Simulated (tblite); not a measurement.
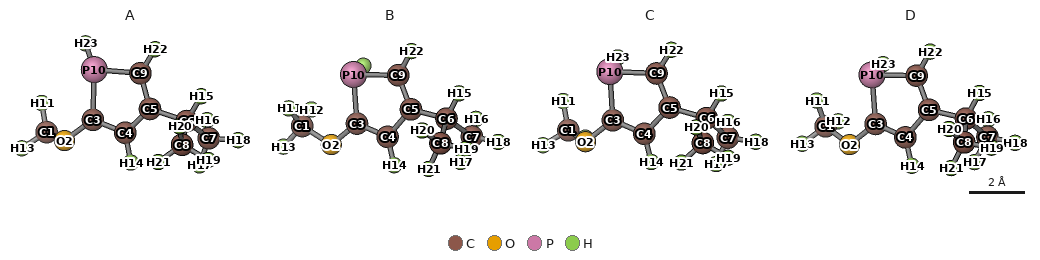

4 geometries from one relaxation of C₈H₁₃OP, in shuffled order. The picture is a ball-and-stick view, seen at a tilt.

Theory: GFN2-xTB geometry optimisation, gas phase (tblite 0.8.0). 

Put them in the order of the run, from the start to the converged end.

A, C, D, B. They are steps 0, 21, 49, 113, at +1.519 eV, +0.186 eV, +0.052 eV relative to the last. Over 113 geometry steps the energy falls by 1.519 eV. H12 moves most after the best rigid fit: 1.31 Å. Largest moves by element: H 1.31 Å, O 0.45 Å, C 0.39 Å, P 0.31 Å. Near-neighbour distances that change, for instance: C4–C5 1.346 → 1.439 Å, P10–H23 1.459 → 1.400 Å, C9–P10 1.845 → 1.796 Å, C7–H16 1.137 → 1.088 Å. Among the angles between lasting bonds that change: C3–P10–H23 124.6° → 94.8°, C9–P10–H23 121.4° → 97.7°, C1–O2–C3 122.6° → 115.8°. Groups turn about O2–C3 by about 45°, C6–C8 by about 25°. Cost: 1.1 s on 1 thread of Arm Neoverse V1, with other jobs on the host.
